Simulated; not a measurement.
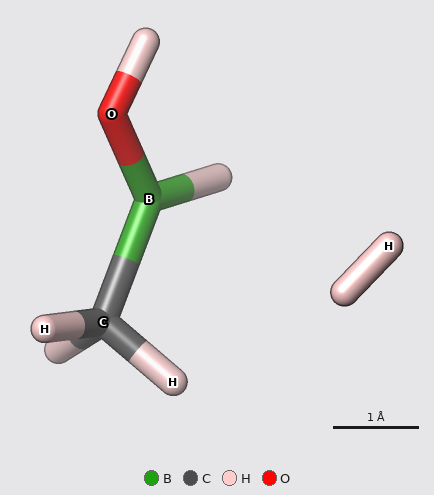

The starting structure (stick view, seen at a tilt). Bond lengths as drawn: B–C 1.56 Å, B–H 1.22 Å, B–O 1.35 Å, C–H 1.10 Å, H–H 0.76 Å and H–O 0.96 Å.

Nudged elastic band, with input and output: CH₇BO

The run: nudged elastic band of CH₇BO. Method and program: RKS PBE0/def2-SVP.

It belongs to a series of runs on one base structure; here: band between the two ends.

### Log
```
Engine: dft, aarch64-unknown-linux-gnu
Functional definition: PBE0
  parameter a = 0.25
  parameter kappa = 0.804
  parameter beta = 0.06672455060314922
  exchange = (1 - a)*pbe_x(kappa = kappa, mu = beta*pi^2/3) + a*exact_x
  correlation = pbe_c(beta = beta)
847 factors; integrals over basis functions are off by at most 3.8e-4 eV
mean field evaluation 1: about -3861.5769 eV, gradient 5.3e1 eV
mean field evaluation 2: about -3858.0663 eV, gradient 6.8e1 eV
mean field evaluation 4: about -3867.5495 eV, gradient 2.1e0 eV
mean field evaluation 8: about -3867.5570 eV, gradient 6.3e-2 eV
mean field -3867.55697328 eV, -142.1300972438 hartree, gradient 3.5e-5 eV, S^2 0.000000; 0 other end points of the search recorded, 0 dependent functions left out
the calculation of the forces begins
reference -3867.55699892 eV, -142.1300981862 hartree; 13, 13 occupied and 64, 64 virtual orbitals, 847 factors
841 factors; integrals over basis functions are off by at most 1.2e-3 eV
mean field evaluation 16: about -3857.8694 eV, gradient 7.0e1 eV
mean field -3867.74597432 eV, -142.1370429037 hartree, gradient 1.5e-5 eV, S^2 0.000000; 0 other end points of the search recorded, 0 dependent functions left out
[... from here on the field's lines of each further geometry are left out, up to the last ...]
NEB iter   1: max|band force component| = 3.325e1 eV/Å  barrier→ = 11.1139 eV  barrier← = 11.3029 eV  Δτ_max = 0.2000 Å  (205 SCF iters)
NEB iter   2: max|band force component| = 4.479e0 eV/Å  barrier→ = 2.6715 eV  barrier← = 2.8605 eV  Δτ_max = 0.2000 Å  (195 SCF iters)
NEB iter   3: max|band force component| = 2.258e0 eV/Å  barrier→ = 2.1894 eV  barrier← = 2.3784 eV  Δτ_max = 0.2000 Å  (187 SCF iters)
NEB iter   4: max|band force component| = 4.031e0 eV/Å  barrier→ = 1.9774 eV  barrier← = 2.1664 eV  Δτ_max = 0.1000 Å  (185 SCF iters)
NEB iter   5: max|band force component| = 2.801e0 eV/Å  barrier→ = 1.3374 eV  barrier← = 1.5264 eV  Δτ_max = 0.1973 Å  (176 SCF iters)
NEB iter   6: max|band force component| = 1.523e0 eV/Å  barrier→ = 1.2311 eV  barrier← = 1.4201 eV  Δτ_max = 0.1948 Å  (174 SCF iters)
NEB iter   7: max|band force component| = 8.661e-1 eV/Å  barrier→ = 1.0531 eV  barrier← = 1.2421 eV  Δτ_max = 0.1970 Å  (170 SCF iters)
NEB iter   8: max|band force component| = 8.108e-1 eV/Å  barrier→ = 0.7941 eV  barrier← = 0.9831 eV  CI = image 3  Δτ_max = 0.1981 Å  (168 SCF iters)
NEB iter   9: max|band force component| = 9.175e-1 eV/Å  barrier→ = 0.8115 eV  barrier← = 1.0005 eV  CI = image 4  Δτ_max = 0.1983 Å  (167 SCF iters)
NEB iter  10: max|band force component| = 1.239e0 eV/Å  barrier→ = 1.2905 eV  barrier← = 1.4795 eV  CI = image 4  Δτ_max = 0.1002 Å  (167 SCF iters)
NEB iter  11: max|band force component| = 1.204e0 eV/Å  barrier→ = 1.4442 eV  barrier← = 1.6332 eV  CI = image 4  Δτ_max = 0.0999 Å  (167 SCF iters)
NEB iter  12: max|band force component| = 9.147e-1 eV/Å  barrier→ = 1.5797 eV  barrier← = 1.7687 eV  CI = image 4  Δτ_max = 0.1988 Å  (163 SCF iters)
NEB iter  13: max|band force component| = 9.411e-1 eV/Å  barrier→ = 1.6160 eV  barrier← = 1.8050 eV  CI = image 4  Δτ_max = 0.1472 Å  (162 SCF iters)
NEB iter  14: max|band force component| = 8.609e-1 eV/Å  barrier→ = 1.6068 eV  barrier← = 1.7958 eV  CI = image 4  Δτ_max = 0.0873 Å  (166 SCF iters)
NEB iter  15: max|band force component| = 3.579e-1 eV/Å  barrier→ = 1.5962 eV  barrier← = 1.7852 eV  CI = image 4  Δτ_max = 0.0232 Å  (162 SCF iters)
NEB iter  16: max|band force component| = 1.533e-1 eV/Å  barrier→ = 1.5878 eV  barrier← = 1.7768 eV  CI = image 4  Δτ_max = 0.0444 Å  (161 SCF iters)
NEB iter  17: max|band force component| = 5.668e-2 eV/Å  barrier→ = 1.5818 eV  barrier← = 1.7708 eV  CI = image 4  Δτ_max = 0.1395 Å  (157 SCF iters)
NEB iter  18: max|band force component| = 6.376e-1 eV/Å  barrier→ = 1.5766 eV  barrier← = 1.7656 eV  CI = image 4  Δτ_max = 0.0704 Å  (161 SCF iters)
NEB iter  19: max|band force component| = 8.531e-1 eV/Å  barrier→ = 1.5707 eV  barrier← = 1.7597 eV  CI = image 4  Δτ_max = 0.0355 Å  (165 SCF iters)
NEB iter  20: max|band force component| = 4.166e-1 eV/Å  barrier→ = 1.5675 eV  barrier← = 1.7565 eV  CI = image 4  Δτ_max = 0.0588 Å  (162 SCF iters)
NEB iter  21: max|band force component| = 1.157e-1 eV/Å  barrier→ = 1.5653 eV  barrier← = 1.7543 eV  CI = image 4  Δτ_max = 0.0218 Å  (156 SCF iters)
NEB iter  22: max|band force component| = 7.253e-2 eV/Å  barrier→ = 1.5648 eV  barrier← = 1.7538 eV  CI = image 4  Δτ_max = 0.0317 Å  (151 SCF iters)
the calculation of the forces begins
reference -3867.73885919 eV, -142.1367814276 hartree; 13, 13 occupied and 64, 64 virtual orbitals, 841 factors
847 factors; integrals over basis functions are off by at most 1.0e-3 eV
mean field -3865.99238627 eV, -142.0725997318 hartree, gradient 2.7e-5 eV, S^2 0.000000; 1 other end points of the search recorded, 0 dependent functions left out
the calculation of the forces begins
reference -3865.99240974 eV, -142.0726005943 hartree; 13, 13 occupied and 64, 64 virtual orbitals, 847 factors
NEB iter  23: max|band force component| = 3.689e-2 eV/Å  barrier→ = 1.5646 eV  barrier← = 1.7536 eV  CI = image 4  Δτ_max = 0.0000 Å  (320 SCF iters)
```

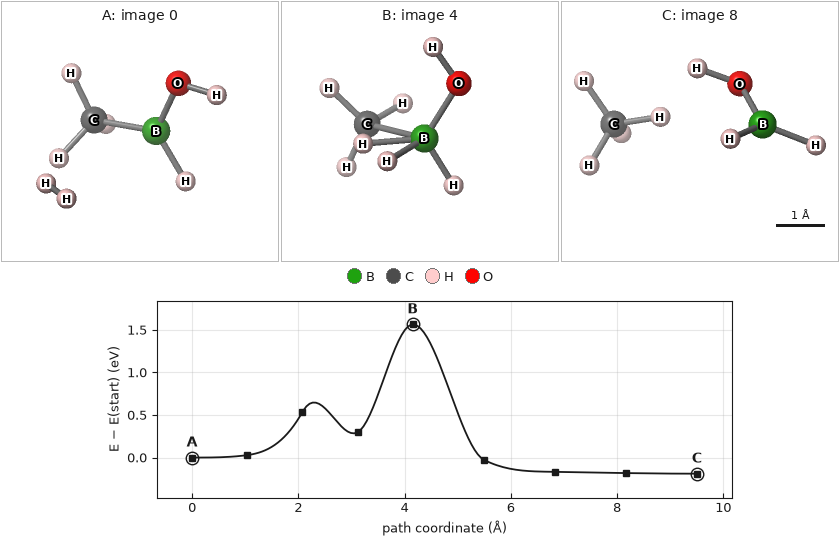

Images of the last band (counted from 0; ball-and-stick, seen at a tilt) above the energy along the path; the line is a cubic interpolation that uses the forces. The highest image is number 4, 1.565 eV above the start and 1.754 eV above the end (the climbing image); the end lies 0.189 eV below the start. The path is 9.50 Å long. The band converged in 23 iterations.

```
Total energy: -3865.99240974 eV, -142.0726005943 hartree
Atom 0 at    -0.103427    -0.385231     0.100740 Å, force     0.001405     0.000415    -0.001424 eV/Å
Atom 1 at     0.021529    -0.085763     1.858543 Å, force    -0.003589     0.001634    -0.003714 eV/Å
Atom 2 at    -0.922724    -0.116605     2.419762 Å, force     0.000329     0.001304     0.000417 eV/Å
Atom 3 at     0.814242    -0.586705     2.438954 Å, force    -0.000431    -0.000793     0.001296 eV/Å
Atom 4 at     0.324153     0.962481     1.728669 Å, force     0.001527    -0.000500     0.000394 eV/Å
Atom 5 at     1.063762    -0.050746    -0.595882 Å, force    -0.001267     0.000824     0.007243 eV/Å
Atom 6 at     1.866463    -0.447115    -0.250878 Å, force    -0.002005    -0.001989    -0.004785 eV/Å
Atom 7 at    -1.143178     0.126773    -0.232808 Å, force    -0.001226    -0.000271    -0.001360 eV/Å
Atom 8 at    -0.398156    -1.685003     0.070743 Å, force     0.001951     0.003120    -0.000479 eV/Å
Atom 9 at    -0.161464    -1.255986     1.045156 Å, force     0.003306    -0.003743     0.002412 eV/Å
Dipole moment:     0.181583    -0.266449     0.529638 e Å
this run last wrote the band of iteration 23 to [file]
```

### The last band as extended XYZ (Å, eV, eV/Å)
```
10
Properties=species:S:1:pos:R:3:forces:R:3 image=0 energy=-3867.55697
B     0.2678    0.2847    0.3043    0.0094   0.0223  -0.0032
C     0.1629    0.4602    1.8552    0.0167  -0.0030  -0.0157
H    -0.6781   -0.1298    2.2548   -0.0227  -0.0157   0.0091
H     1.0830    0.1828    2.3894    0.0115  -0.0043   0.0029
H    -0.0779    1.5109    2.0909   -0.0084   0.0233   0.0050
O     1.4423   -0.1019   -0.2471   -0.0099  -0.0224  -0.0021
H     1.3972   -0.1790   -1.2051    0.0039   0.0132   0.0024
H    -0.6829    0.5052   -0.4271   -0.0002  -0.0144   0.0020
H    -0.8541   -3.1873    0.4469   -0.0006   0.0065   0.0129
H    -0.6991   -2.8696    1.1209    0.0003  -0.0053  -0.0133
10
Properties=species:S:1:pos:R:3:forces:R:3 image=1 energy=-3867.52775
B     0.1739    0.1001    0.3209    0.0186   0.0139   0.0032
C     0.0878    0.3433    1.8656    0.0058   0.0102   0.0018
H    -0.8679    0.0193    2.3039    0.0009  -0.0033  -0.0119
H     0.9228   -0.1234    2.4099    0.0048   0.0193   0.0128
H     0.1560    1.4331    2.0382   -0.0142   0.0125   0.0104
O     1.3884   -0.1455   -0.2271    0.0106  -0.0048  -0.0047
H     1.3579   -0.2542   -1.1820   -0.0183   0.0158  -0.0173
H    -0.8023    0.1713   -0.4062    0.0220   0.0238  -0.0035
H    -0.6435   -2.6140    0.3768   -0.0187  -0.0412   0.0051
H    -0.4120   -2.4538    1.0829   -0.0116  -0.0461   0.0042
10
Properties=species:S:1:pos:R:3:forces:R:3 image=2 energy=-3867.02046
B    -0.0176   -0.0495    0.3009    0.1801   0.1110   0.1129
C     0.0181    0.2164    1.8510   -0.0934   0.1244   0.1105
H    -0.8975    0.0422    2.4273   -0.1167   0.0728   0.0190
H     0.8496   -0.3739    2.2720   -0.1021   0.1001   0.1090
H     0.3186    1.2722    1.9523   -0.0866   0.1019   0.1750
O     1.2541   -0.0827   -0.1627    0.4469   0.1177   0.5910
H     1.6045   -0.4237   -0.9698   -0.4049  -0.0731  -1.0334
H    -1.0339   -0.0624   -0.3777    0.3016   0.0222  -0.1281
H    -0.4377   -2.1333    0.2849   -0.0747  -0.2486   0.0177
H    -0.2970   -1.9292    1.0048   -0.0502  -0.3283   0.0264
10
Properties=species:S:1:pos:R:3:forces:R:3 image=3 energy=-3867.25922
B    -0.0370   -0.0306    0.2280    0.0530   0.2246   0.0782
C     0.1145    0.1226    1.7962    0.0379   0.1250  -0.0249
H    -0.8222   -0.0754    2.3412    0.0332   0.0229  -0.0465
H     0.9207   -0.4623    2.2718    0.0332   0.0526  -0.0944
H     0.3522    1.1880    1.9509    0.0146   0.1273   0.1611
O     1.0151   -0.1465   -0.6245    0.0212  -0.0401   0.0547
H     1.8525   -0.2955   -0.1708   -0.0217   0.0839  -0.0209
H    -1.1142    0.1556   -0.2986    0.0472   0.0241  -0.0583
H    -0.5347   -2.0872    0.1828   -0.0774  -0.2311   0.0474
H    -0.3856   -1.8926    0.9060   -0.1412  -0.3893  -0.0965
10
Properties=species:S:1:pos:R:3:forces:R:3 image=4 energy=-3865.99239
B    -0.1034   -0.3852    0.1007    0.0014   0.0004  -0.0014
C     0.0215   -0.0858    1.8585   -0.0036   0.0016  -0.0037
H    -0.9227   -0.1166    2.4198    0.0003   0.0013   0.0004
H     0.8142   -0.5867    2.4390   -0.0004  -0.0008   0.0013
H     0.3242    0.9625    1.7287    0.0015  -0.0005   0.0004
O     1.0638   -0.0507   -0.5959   -0.0013   0.0008   0.0072
H     1.8665   -0.4471   -0.2509   -0.0020  -0.0020  -0.0048
H    -1.1432    0.1268   -0.2328   -0.0012  -0.0003  -0.0014
H    -0.3982   -1.6850    0.0707    0.0020   0.0031  -0.0005
H    -0.1615   -1.2560    1.0452    0.0033  -0.0037   0.0024
10
Properties=species:S:1:pos:R:3:forces:R:3 image=5 energy=-3867.58234
B    -0.1262   -0.5474   -0.4980    0.0094  -0.0288  -0.1216
C    -0.0125   -0.1655    2.2563   -0.0159  -0.0189   0.1096
H    -0.9094   -0.0133    2.8676    0.0024   0.0235   0.1233
H     0.8283   -0.5066    2.8728    0.0027   0.0201   0.1215
H     0.2576    0.7716    1.7538   -0.0227  -0.0592   0.0063
O     1.0692    0.0445   -0.7027    0.0031   0.0147  -0.0539
H     1.8144   -0.5594   -0.6253   -0.0142  -0.0237  -0.0905
H    -1.1055    0.1593   -0.5241    0.0114   0.0107  -0.0965
H    -0.2236   -1.7482   -0.3415    0.0448  -0.0196  -0.1279
H    -0.2312   -0.9589    1.5241   -0.0212   0.0811   0.1298
10
Properties=species:S:1:pos:R:3:forces:R:3 image=6 energy=-3867.72451
B    -0.0919   -0.6297   -0.9023   -0.0059   0.0021  -0.0094
C    -0.0443   -0.1439    2.5889   -0.0068  -0.0050   0.0055
H    -0.6703    0.2437    3.4033   -0.0001   0.0064   0.0017
H     0.8437   -0.6324    3.0122    0.0008  -0.0002  -0.0001
H     0.2648    0.6829    1.9362    0.0060  -0.0031   0.0038
O     1.0341    0.1077   -0.9082   -0.0083   0.0032  -0.0043
H     1.8294   -0.4082   -0.7398    0.0000  -0.0070  -0.0021
H    -1.1278   -0.0392   -1.0998    0.0044  -0.0021  -0.0051
H    -0.0558   -1.8289   -0.7141    0.0118   0.0061   0.0004
H    -0.6207   -0.8760    2.0067   -0.0020  -0.0004   0.0096
10
Properties=species:S:1:pos:R:3:forces:R:3 image=7 energy=-3867.73883
B    -0.1572   -0.6112   -1.2490   -0.0005   0.0003  -0.0043
C     0.0648   -0.1824    2.7848    0.0005  -0.0003   0.0013
H    -0.5352    0.4644    3.4382    0.0009   0.0024   0.0002
H     1.0027   -0.4437    3.2931    0.0008   0.0004   0.0017
H     0.2837    0.3493    1.8495    0.0001  -0.0025  -0.0007
O     0.8658    0.1745   -0.8624   -0.0013  -0.0025   0.0009
H     1.5509   -0.3034   -0.3830   -0.0008   0.0024   0.0030
H    -1.0532   -0.0751   -1.8569   -0.0001   0.0006  -0.0044
H    -0.1624   -1.7978   -0.9935    0.0000   0.0005  -0.0021
H    -0.4988   -1.0985    2.5622    0.0004  -0.0014   0.0044
10
Properties=species:S:1:pos:R:3:forces:R:3 image=8 energy=-3867.74597
B    -0.1253   -0.6377   -1.5811    0.0194   0.0075   0.0082
C     0.1119   -0.1199    2.9953    0.0010   0.0024  -0.0018
H    -0.3470    0.6562    3.6221    0.0014  -0.0019  -0.0005
H     1.1630   -0.2471    3.2888   -0.0032   0.0006  -0.0010
H     0.0519    0.1847    1.9418    0.0008  -0.0008   0.0040
O     0.6052    0.0473   -0.6801   -0.0166  -0.0057  -0.0125
H     1.2226   -0.5042   -0.1879   -0.0001  -0.0052   0.0003
H    -0.9170   -0.0011   -2.2354   -0.0002  -0.0035   0.0035
H     0.0211   -1.8350   -1.7183   -0.0031   0.0054  -0.0008
H    -0.4251   -1.0673    3.1378    0.0006   0.0012   0.0005
```

This output came from the following input.

### Input file
```yaml
crystal:
  periodic: [false, false, false]
  atoms:
    - { symbol: B, position_ang: [0.267829, 0.284683, 0.304279] }
    - { symbol: C, position_ang: [0.162914, 0.460184, 1.855205] }
    - { symbol: H, position_ang: [-0.678068, -0.129842, 2.254814] }
    - { symbol: H, position_ang: [1.082956, 0.182795, 2.389389] }
    - { symbol: H, position_ang: [-0.077856, 1.510892, 2.090922] }
    - { symbol: O, position_ang: [1.442323, -0.101918, -0.247098] }
    - { symbol: H, position_ang: [1.397222, -0.178962, -1.205123] }
    - { symbol: H, position_ang: [-0.682864, 0.505229, -0.427101] }
    - { symbol: H, position_ang: [-0.854118, -3.187314, 0.446851] }
    - { symbol: H, position_ang: [-0.699137, -2.869645, 1.120863] }
basis:
  gaussian: { orbitals: def2-SVP }
hamiltonian:
  xc: pbe0
neb:
  order_check: false
  images: 7
  f_tol: 0.05
  max_iterations: 60
  final_atoms:
    - { symbol: B, position_ang: [-0.12531781, -0.63767537, -1.58106174] }
    - { symbol: C, position_ang: [0.11192564, -0.11985921, 2.99531325] }
    - { symbol: H, position_ang: [-0.34702339, 0.65619519, 3.6220655] }
    - { symbol: H, position_ang: [1.16297313, -0.24709161, 3.28875716] }
    - { symbol: H, position_ang: [0.05185967, 0.18470244, 1.94183234] }
    - { symbol: O, position_ang: [0.60518055, 0.04734783, -0.68008556] }
    - { symbol: H, position_ang: [1.22261946, -0.50415859, -0.18788779] }
    - { symbol: H, position_ang: [-0.91696541, -0.00110934, -2.23539042] }
    - { symbol: H, position_ang: [0.02107897, -1.83499119, -1.71831723] }
    - { symbol: H, position_ang: [-0.42512981, -1.06725815, 3.13777548] }
  initial_path:
    images:
      - { positions_ang: [[0.267829, 0.284683, 0.304279], [0.162914, 0.460184, 1.855205], [-0.678068, -0.129842, 2.254814], [1.082956, 0.182795, 2.389389], [-0.077856, 1.510892, 2.090922], [1.442323, -0.101918, -0.247098], [1.397222, -0.178962, -1.205123], [-0.682864, 0.505229, -0.427101], [-0.854118, -3.187314, 0.446851], [-0.699137, -2.869645, 1.120863]] }
      - { positions_ang: [[0.19740187, 0.20915191, 0.22704486], [0.11627166, 0.34636391, 1.87770123], [-0.76045683, -0.18532415, 2.26982876], [1.00674248, -0.02812379, 2.37388386], [-0.02014624, 1.39319358, 2.14437683], [1.38401208, -0.06688855, -0.36137821], [1.4376327, -0.35883937, -1.11550303], [-0.77214365, 0.35941344, -0.47136431], [-0.67402272, -2.74576382, 0.45530429], [-0.55409036, -2.44708116, 1.18310674]] }
      - { positions_ang: [[0.12697475, 0.13362082, 0.14981072], [0.06962932, 0.23254382, 1.90019745], [-0.84284565, -0.2408063, 2.28484353], [0.93052896, -0.23904257, 2.35837871], [0.03756352, 1.27549516, 2.19783165], [1.32570116, -0.03185909, -0.47565843], [1.4780434, -0.53871673, -1.02588307], [-0.8614233, 0.21359787, -0.51562763], [-0.49392744, -2.30421365, 0.46375758], [-0.40904372, -2.02451732, 1.24535047]] }
      - { positions_ang: [[0.05654762, 0.05808973, 0.07257658], [0.02298698, 0.11872373, 1.92269368], [-0.92523448, -0.29628845, 2.29985829], [0.85431545, -0.44996136, 2.34287357], [0.09527328, 1.15779673, 2.25128648], [1.26739023, 0.00317036, -0.58993864], [1.5184541, -0.7185941, -0.9362631], [-0.95070295, 0.06778231, -0.55989094], [-0.31383216, -1.86266347, 0.47221088], [-0.26399708, -1.60195349, 1.30759421]] }
      - { positions_ang: [[-0.0138795, -0.01744136, -0.00465756], [-0.02365536, 0.00490364, 1.94518991], [-1.0076233, -0.3517706, 2.31487306], [0.77810193, -0.66088015, 2.32736842], [0.15298304, 1.04009831, 2.3047413], [1.20907931, 0.03819982, -0.70421885], [1.55886481, -0.89847147, -0.84664314], [-1.0399826, -0.07803325, -0.60415425], [-0.13373688, -1.4211133, 0.48066417], [-0.11895044, -1.17938965, 1.36983795]] }
      - { positions_ang: [[-0.04173908, -0.17249986, -0.3987586], [0.01023989, -0.02628707, 2.20772074], [-0.84247333, -0.09977915, 2.64167117], [0.87431973, -0.55743301, 2.56771561], [0.1277022, 0.82624934, 2.21401406], [1.05810462, 0.04048682, -0.69818553], [1.47480347, -0.79989325, -0.6819543], [-1.0092283, -0.05880227, -1.0119633], [-0.09503291, -1.52458277, -0.06908118], [-0.19549528, -1.15135677, 1.81182233]] }
      - { positions_ang: [[-0.06959865, -0.32755836, -0.79285965], [0.04413514, -0.05747779, 2.47025158], [-0.67732335, 0.15221229, 2.96846928], [0.97053753, -0.45398588, 2.80806279], [0.10242136, 0.61240038, 2.12328682], [0.90712993, 0.04277382, -0.69215221], [1.39074213, -0.70131503, -0.51726546], [-0.97847401, -0.0395713, -1.41977234], [-0.05632895, -1.62805225, -0.61882653], [-0.27204012, -1.1233239, 2.25380672]] }
      - { positions_ang: [[-0.09745823, -0.48261686, -1.18696069], [0.07803039, -0.0886685, 2.73278242], [-0.51217337, 0.40420374, 3.29526739], [1.06675533, -0.35053875, 3.04840997], [0.07714051, 0.39855141, 2.03255958], [0.75615524, 0.04506083, -0.68611888], [1.3066808, -0.60273681, -0.35257663], [-0.94771971, -0.02034032, -1.82758138], [-0.01762499, -1.73152172, -1.16857188], [-0.34858497, -1.09529102, 2.6957911]] }
      - { positions_ang: [[-0.12531781, -0.63767537, -1.58106174], [0.11192564, -0.11985921, 2.99531325], [-0.34702339, 0.65619519, 3.6220655], [1.16297313, -0.24709161, 3.28875716], [0.05185967, 0.18470244, 1.94183234], [0.60518055, 0.04734783, -0.68008556], [1.22261946, -0.50415859, -0.18788779], [-0.91696541, -0.00110934, -2.23539042], [0.02107897, -1.83499119, -1.71831723], [-0.42512981, -1.06725815, 3.13777548]] }
```

Launch command:
```bash
dft run input.yaml --threads 1 --pin off --max-ram 2048MiB --backend cpu --events-out ev --progress --plain --runs-dir out
```

### Results in brief

| quantity | value |
| --- | --- |
| outcome | converged |
| highest image above the start | 1.565 eV |
| highest image above the end | 1.754 eV |
| hardware | 1 thread of Arm Neoverse V2, 24 GiB of memory available, shared host |
| wall time | 4.8 min |
| peak memory | 0.16 GiB |

### Notes

Whether the highest image is a saddle point, and of what order, was not checked.
